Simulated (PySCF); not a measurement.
# H2O3 (trioxidane): RPA/STO-6G

What is the vertical ionisation energy of H2O3 (trioxidane) at RPA/STO-6G? 

The results are computed with PySCF 2.14.0.

**1. Starting point**

The species is H2O3 (5 atoms), typed as a singlet with charge 0. SMILES: `OOO`. The coordinates come from a PBE0-D4/def2-TZVP relaxation.

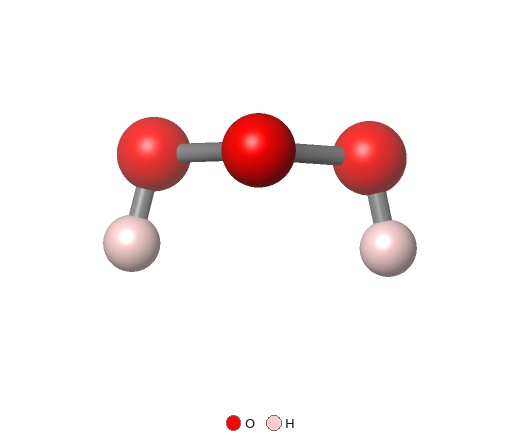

The structure, seen from a chosen angle (oxygen red, hydrogen pink).

**2. The energy at RPA/STO-6G**

Input file job.py:

```python
from pyscf import gto
from pyscf.gw.rpa import RPA

system = gto.M(
    atom='''
O     -1.829860    -1.322752    -0.276146
O     -0.252562    -0.082354     1.455543
O      2.216819    -0.126328     0.493370
H     -2.476316     0.053290    -1.294821
H      2.341900     1.478144    -0.377926
''',
    unit='bohr',
    basis='sto-6g',
    verbose=4,
    charge=0,
    max_memory=1860,
)

myscf = system.RHF()
myscf.conv_tol = 1e-10
myscf.kernel()
if not myscf.converged:
    myscf = myscf.newton().run(myscf.mo_coeff, myscf.mo_occ)

rpa = RPA(myscf, frozen=3)
rpa.kernel()
e_exx = myscf.e_tot
e_final = e_exx + rpa.e_corr
print(f'total energy: {e_final:.8f} hartree')
```

Started as:

```
OMP_NUM_THREADS=1 python job.py
```

The log of the run:

```text
PySCF version 2.14.0

[INPUT] num. atoms = 5
[INPUT] num. electrons = 26
[INPUT] charge = 0
[INPUT] spin (= nelec alpha-beta = 2S) = 0
[INPUT] symmetry False subgroup None
[INPUT] Mole.unit = bohr
[INPUT] Symbol           X                Y                Z      unit          X                Y                Z       unit  Magmom
[INPUT]  1 O     -0.968320211174  -0.699970214099  -0.146130170087 AA   -1.829860000000  -1.322752000000  -0.276146000000 Bohr   0.0
[INPUT]  2 O     -0.133650054744  -0.043579860028   0.770240185114 AA   -0.252562000000  -0.082354000000   1.455543000000 Bohr   0.0
[INPUT]  3 O      1.173090095534  -0.066849898701   0.261080160552 AA    2.216819000000  -0.126328000000   0.493370000000 Bohr   0.0
[INPUT]  4 H     -1.310409994237   0.028199853570  -0.685189765421 AA   -2.476316000000   0.053290000000  -1.294821000000 Bohr   0.0
[INPUT]  5 H      1.239280110254   0.782200119258  -0.199989826614 AA    2.341900000000   1.478144000000  -0.377926000000 Bohr   0.0

nuclear repulsion = 79.8551685435842
number of shells = 11
number of NR pGTOs = 102
number of NR cGTOs = 17
basis = sto-6g
ecp = {}

******** <class 'pyscf.scf.hf.RHF'> ********
method = RHF
initial guess = minao
damping factor = 0
level_shift factor = 0
DIIS = <class 'pyscf.scf.diis.CDIIS'>
diis_start_cycle = 1
diis_space = 8
diis_damp = 0
SCF conv_tol = 1e-10
SCF conv_tol_grad = None
SCF max_cycles = 50
direct_scf = True
direct_scf_tol = 1e-13
Set gradient conv threshold to 1e-05
Initial guess from minao.
init E= -224.810663767466
  HOMO = -0.287963580295416  LUMO = 0.116645195487894  gap/eV = 11.00997
cycle= 1 E= -224.661065996992  delta_E= 0.15  |g|= 0.322  |ddm|= 2.98
  HOMO = -0.338031975370541  LUMO = 0.454714495642168  gap/eV = 21.57173
cycle= 2 E= -224.702077246585  delta_E= -0.041  |g|= 0.0832  |ddm|= 0.513
  HOMO = -0.367928273912282  LUMO = 0.434512114267478  gap/eV = 21.83552
cycle= 3 E= -224.704769089803  delta_E= -0.00269  |g|= 0.0225  |ddm|= 0.116
  HOMO = -0.38059383204491  LUMO = 0.423044359879241  gap/eV = 21.86811
cycle= 4 E= -224.705032272994  delta_E= -0.000263  |g|= 0.00365  |ddm|= 0.0423
  HOMO = -0.379016670119588  LUMO = 0.424480470120643  gap/eV = 21.86427
cycle= 5 E= -224.705041742034  delta_E= -9.47e-06  |g|= 0.000836  |ddm|= 0.00841
  HOMO = -0.378907659294779  LUMO = 0.424572042043052  gap/eV = 21.86380
cycle= 6 E= -224.705042401812  delta_E= -6.6e-07  |g|= 0.000161  |ddm|= 0.0028
  HOMO = -0.378939292859958  LUMO = 0.424502912830908  gap/eV = 21.86278
cycle= 7 E= -224.705042427072  delta_E= -2.53e-08  |g|= 3.91e-05  |ddm|= 0.000547
  HOMO = -0.378933471153994  LUMO = 0.424502755299787  gap/eV = 21.86261
cycle= 8 E= -224.705042428768  delta_E= -1.7e-09  |g|= 8.7e-06  |ddm|= 0.00015
  HOMO = -0.37893214579541  LUMO = 0.424502462054987  gap/eV = 21.86257
cycle= 9 E= -224.70504242886  delta_E= -9.21e-11  |g|= 1.36e-06  |ddm|= 3.89e-05
  HOMO = -0.378932057997594  LUMO = 0.424502823460567  gap/eV = 21.86258
Extra cycle  E= -224.705042428861  delta_E= -1.02e-12  |g|= 6.17e-07  |ddm|= 2.76e-06
converged SCF energy = -224.705042428861
ETB for H: l = 0, exps = 0.200224856 * 2^n , n = 0..8
ETB for O: l = 0, exps = 0.491761212 * 2^n , n = 0..12
ETB for O: l = 1, exps = 0.491761212 * 2^n , n = 0..10
ETB for O: l = 2, exps = 0.491761212 * 2^n , n = 0..7

WARN: Even tempered Gaussians are generated as DF auxbasis for  H O

******** <class 'pyscf.gw.rpa.RPA'> ********
method = RPA
nocc = 10  nmo = 14
frozen orbitals = 3
mem_avail = 1733.82  mem_blk = 0.00  auxlen = 276

******** <class 'pyscf.df.df.DF'> ********
auxbasis = auxmol.basis = {'H': [[0, [np.float64(51.257563136), 1]], [0, [np.float64(25.628781568), 1]], [0, [np.float64(12.814390784), 1]], [0, [np.float64(6.407195392), 1]], [0, [np.float64(3.203597696), 1]], [0, [np.float64(1.601798848), 1]], [0, [np.float64(0.800899424), 1]], [0, [np.float64(0.400449712), 1]], [0, [np.float64(0.200224856), 1]]], 'O': [[0, [np.float64(2014.253924352), 1]], [0, [np.float64(1007.126962176), 1]], [0, [np.float64(503.563481088), 1]], [0, [np.float64(251.781740544), 1]], [0, [np.float64(125.890870272), 1]], [0, [np.float64(62.945435136), 1]], [0, [np.float64(31.472717568), 1]], [0, [np.float64(15.736358784), 1]], [0, [np.float64(7.868179392), 1]], [0, [np.float64(3.934089696), 1]], [0, [np.float64(1.967044848), 1]], [0, [np.float64(0.983522424), 1]], [0, [np.float64(0.491761212), 1]], [1, [np.float64(503.563481088), 1]], [1, [np.float64(251.781740544), 1]], [1, [np.float64(125.890870272), 1]], [1, [np.float64(62.945435136), 1]], [1, [np.float64(31.472717568), 1]], [1, [np.float64(15.736358784), 1]], [1, [np.float64(7.868179392), 1]], [1, [np.float64(3.934089696), 1]], [1, [np.float64(1.967044848), 1]], [1, [np.float64(0.983522424), 1]], [1, [np.float64(0.491761212), 1]], [2, [np.float64(62.945435136), 1]], [2, [np.float64(31.472717568), 1]], [2, [np.float64(15.736358784), 1]], [2, [np.float64(7.868179392), 1]], [2, [np.float64(3.934089696), 1]], [2, [np.float64(1.967044848), 1]], [2, [np.float64(0.983522424), 1]], [2, [np.float64(0.491761212), 1]]]}
Lowest orbital energy difference:  8.0343e-01
E(RPA) = -224.85753945034  E_corr = -0.155137633326493  E_hf = -224.702401817013
total energy: -224.86018006 hartree
```

It took 0.99 s on 1 thread of Arm Neoverse V1, shared host; peak memory 0.12 GiB.

**3. The doublet cation, same level**

Input file run.py:

```python
from pyscf import gto
from pyscf.gw.urpa import URPA

mol = gto.Mole()
mol.atom = '''
O   -0.968320  -0.699970  -0.146130
O   -0.133650  -0.043580   0.770240
O    1.173090  -0.066850   0.261080
H   -1.310410   0.028200  -0.685190
H    1.239280   0.782200  -0.199990
'''
mol.max_memory = 1860
mol.basis = 'sto-6g'
mol.spin = 1
mol.verbose = 3
mol.charge = 1
mol.build()

mf = mol.UHF()
mf.conv_tol = 1e-10
mf.kernel()
if not mf.converged:
    mf = mf.newton().run(mf.mo_coeff, mf.mo_occ)

rpa = URPA(mf, frozen=3)
rpa.kernel()
e_exx = mf.e_tot
e_tot = e_exx + rpa.e_corr
print('Final energy', e_tot)
```

Started as:

```
OMP_NUM_THREADS=1 python run.py
```

The log of the run:

```text
converged SCF energy = -224.404805267244  <S^2> = 0.79438914  2S+1 = 2.0439072

WARN: Even tempered Gaussians are generated as DF auxbasis for  H O

E(URPA) = -224.554600772974  E_corr = -0.152156651734761  E_hf = -224.40244412124
Final energy -224.5569619189786
```

Wall time 1.1 s (1 thread of Arm Neoverse V1, shared host); peak memory 0.12 GiB.

**4. What came out**

Level: RPA/STO-6G, 3 core orbitals frozen.

| quantity | value |
| --- | --- |
| singlet H2O3: total energy | -224.86018 Eh |
| singlet H2O3: dipole moment (Hartree–Fock density) | 2.91 D |
| singlet H2O3: HOMO energy (Hartree–Fock orbitals) | -10.31 eV |
| singlet H2O3: LUMO energy (Hartree–Fock orbitals) | 11.55 eV |
| singlet H2O3: HOMO–LUMO gap (Hartree–Fock orbitals) | 21.86 eV |
| singlet H2O3: RPA correlation energy (valence) | -155.1 mEh |
| doublet cation: total energy | -224.55696 Eh |
| doublet cation: HOMO energy (Hartree–Fock orbitals) (highest over α and β) | -21.58 eV |
| doublet cation: LUMO energy (Hartree–Fock orbitals) (lowest over α and β) | -5.15 eV |
| doublet cation: RPA correlation energy (valence) | -152.2 mEh |
| doublet cation: ⟨S²⟩ | 0.794 |
| vertical ionisation energy (to the doublet cation) | 8.251 eV |

In words: Removing an electron at fixed nuclei costs 8.25 eV (796 kJ/mol). Mulliken charges (doublet cation) of the mean-field density run from -0.02 on O1 to +0.36 on H4.
